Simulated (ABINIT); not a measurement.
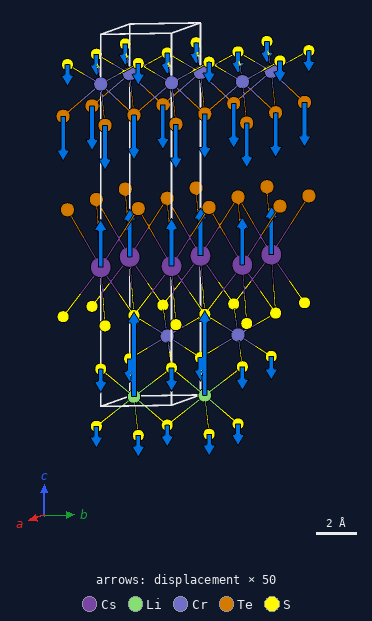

This is a relaxation of crystalline CsLiCr2Te2S3 (a generated structure, set up in P3m1). The starting structure is drawn; blue arrows show the displacements (the part carried along by the change of the cell is left out), 50 times their true length.

The picture is a ball-and-stick view of the cell of the calculation, repeated 1 × 2 × 1 with one cell outlined, seen slightly off an axis.

The run lets cell and atoms move.

Theory: Kohn-Sham DFT of a periodic cell, PBE, unnamed-code PAW PBE generated set soft_1, frozen core in ABINIT 10.8.3.

Input file:
```
# Pseudopotentials
pp_dirpath "./"
pseudos "Cs.GGA_PBE-dft_soft_1.xml, Li.GGA_PBE-dft_soft_1.xml, Cr.GGA_PBE-dft_soft_1.xml, Te.GGA_PBE-dft_soft_1.xml, S.GGA_PBE-dft_soft_1.xml"

# Structure
acell 6.8097792682 6.8097762822 36.0304820524
rprim
     1.0000000000     0.0000000000     0.0000000000
    -0.5000002192     0.8660252772     0.0000000000
     0.0000000000     0.0000000000     1.0000000000
ntypat 5
znucl 55 3 24 52 16
natom 9
typat 1 2 3 3 4 4 5 5 5
xred
     0.0000000000     0.0000000000     0.3739900000
     0.6666700000     0.3333300000     0.0160700000
     0.0000000000     0.0000000000     0.8663700000
     0.3333300000     0.6666700000     0.1683300000
     0.3333300000     0.6666700000     0.5389100000
     0.6666700000     0.3333300000     0.7727600000
     0.0000000000     0.0000000000     0.1003000000
     0.3333300000     0.6666700000     0.9292000000
     0.6666700000     0.3333300000     0.2340800000
chkprim 0
chksymtnons 0
tolsym 1.0e-6

# Plane-wave basis
ecut 15.4
pawecutdg 30.8
pawxcdev 0
pawovlp -1

# k points
kptopt 1
ngkpt 4 4 1
nshiftk 1
shiftk 0.0 0.0 0.0

# Exchange and correlation
ixc 11

# Bands and occupations
nband 56
occopt 3
tsmear 0.05 eV

# Spin
nsppol 2
spinat
     0.0000000000     0.0000000000     0.0000000000
     0.0000000000     0.0000000000     0.0000000000
     0.0000000000     0.0000000000     3.0000000000
     0.0000000000     0.0000000000     3.0000000000
     0.0000000000     0.0000000000     0.0000000000
     0.0000000000     0.0000000000     0.0000000000
     0.0000000000     0.0000000000     0.0000000000
     0.0000000000     0.0000000000     0.0000000000
     0.0000000000     0.0000000000     0.0000000000

# SCF cycle
nstep 100
tolvrs 1.0e-9

# Output
iomode 3
prtwf 0
prtden 0
prteig 0
prtebands 0
enunit 1

# Relaxation
ionmov 2
ntime 60
tolmxf 0.0005
optcell 2
dilatmx 1.08
ecutsm 0.5
```

Command:
```bash
mpirun --bind-to none -np 4 abinit run.abi > log 2>&1
```

Describe the change and its energy.

Answer. The atom that moves furthest relative to the cell is the Li atom (0.088 Å along +c). Largest moves by element: Li 0.088 Å, Cs 0.050 Å, Te 0.047 Å, S 0.025 Å, Cr 0.012 Å. The drawn cell changes as follows: a = b 3.604 → 3.588 Å (−0.4 %), c 19.067 → 19.112 Å (+0.2 %); the volume changes by −0.6 %. Among the contacts that change: Li–S 2.628 → 2.556 Å, Li–S 2.659 → 2.725 Å, Cs–S 3.383 → 3.434 Å, Cs–Te 3.770 → 3.721 Å. Among the angles between lasting bonds that change: S–Li–S 179.1° → 175.3°, S–Li–S 85.3° → 82.3°, Li–S–Li 85.3° → 82.3°. The space group stays P3m1 (No. 156). The energy falls by 20.2 meV per cell of the calculation in 10 geometry steps. The largest force component goes from 0.17 to 0.022 eV/Å. Pressure: −0.19 GPa at the start and −0.03 GPa at the end.

Limits of the set-up: layers or molecules are held without a dispersion correction, so their spacing is unreliable; only the magnetic order of this start and cell was tried (total moment 5.6 μB per cell).

Run time: the PBE cell relaxation behind this (9 atoms in its input) took 86 min of wall time on 4 MPI ranks of AMD EPYC 7R43 (Zen 3). The host was shared with other jobs, which can slow a run.
